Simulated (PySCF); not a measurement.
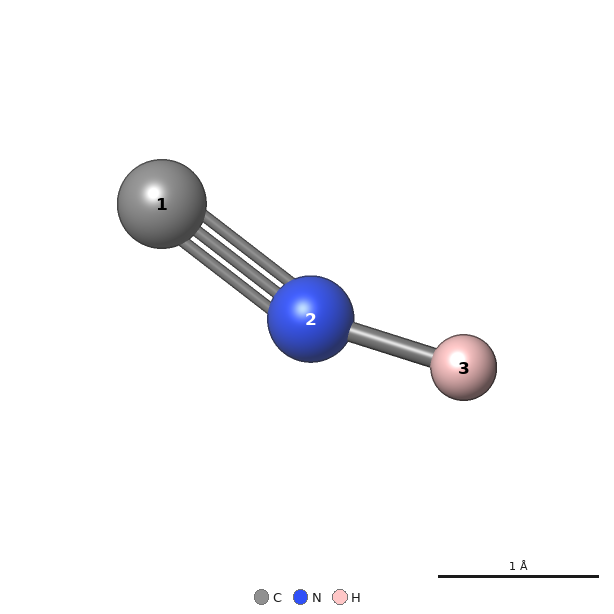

Orthographic view. Atoms fade into the background with distance from the viewer. Geometry: a distorted geometry made from a computed GFN2-xTB structure, not a minimum.

Give the geometry as a Z-matrix, atoms in numerical order, with these reference atoms: 2 to 1; 3 to 2, 1.

```
C  
N    1   1.177
H    2   1.015   1   158.0
```

The PBE0/pcSseg-1 NMR shielding run behind this (3 atoms in its input) needed 2.1 s of wall time on one thread (processor not recorded).
